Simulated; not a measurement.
# Bond lengths in Si₀.₉₅₃C₀.₀₄₇

A diamond-type alloy, Si₀.₉₅₃C₀.₀₄₇, in a cell of 64 atoms, relaxed to a mean lattice constant of 5.365 Å. A PBE calculation by the program (a plane-wave cutoff of 420 eV and 2 × 2 × 2 k-points). The mixed sites were filled at random, and cell and atoms were relaxed.

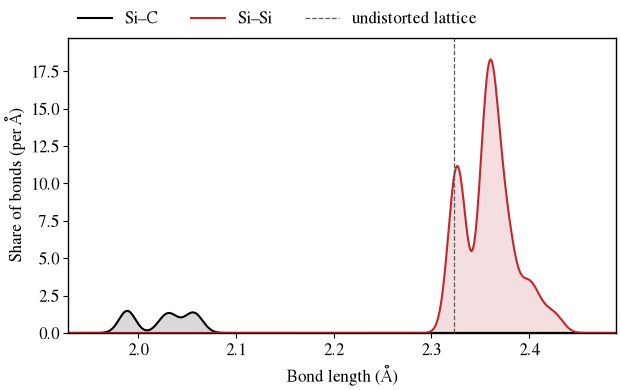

Si–C bonds average 2.025 Å and Si–Si bonds 2.359 Å. On the undistorted lattice of this size all of them would measure 2.323 Å (dashed). Diffraction measures that mean lattice, while each kind of bond stays nearer to its own length. The curves are smoothed by 0.008 Å.

Cost of the run (cell relaxation, PBE, Si61C3, 64 atoms, k-mesh 2×2×2, cutoff 420 eV): 2.5 min of wall time on 4 threads of AMD EPYC 7B13 (Zen 3), shared host.
